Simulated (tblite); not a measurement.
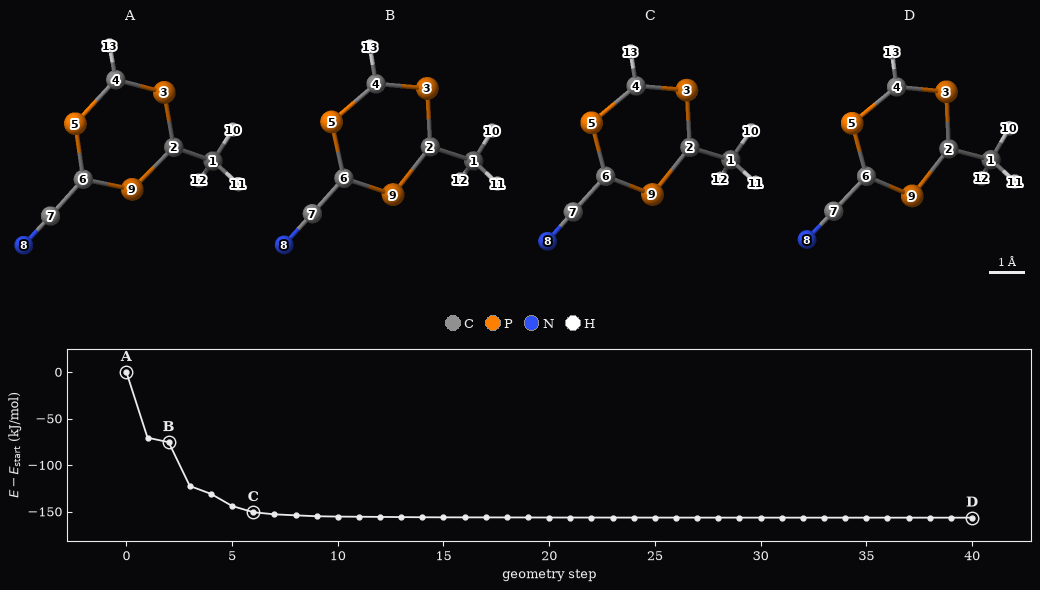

Frames of a relaxation of C₅H₄NP₃, marked on the history of the run. The picture is a ball-and-stick view, seen at a tilt.

All numbers below come from GFN2-xTB geometry optimisation, gas phase in tblite 0.8.0. 

What happens along the run?

Answer. The largest move after the best rigid fit is that of C4, 0.23 Å. Largest moves by element: C 0.23 Å, H 0.21 Å, P 0.21 Å, N 0.19 Å. Among the contacts that change: C1–C2 1.457 → 1.511 Å, C1–H12 1.130 → 1.090 Å, C6–C7 1.447 → 1.410 Å, C1–H10 1.121 → 1.090 Å. Bond angles that change, for instance: P3–C4–P5 118.5° → 135.8°, C2–P9–C6 123.6° → 106.2°, C4–P5–C6 121.6° → 104.3°. After 40 geometry steps the energy has fallen by 156.5 kJ/mol. From step 0 to 2: P9 moves most (0.16 Å), energy −75.4 kJ/mol. From step 2 to 6: H13 moves most (0.16 Å), energy −75.2 kJ/mol. From step 6 to 40: H10 moves most (0.11 Å), energy −5.87 kJ/mol.
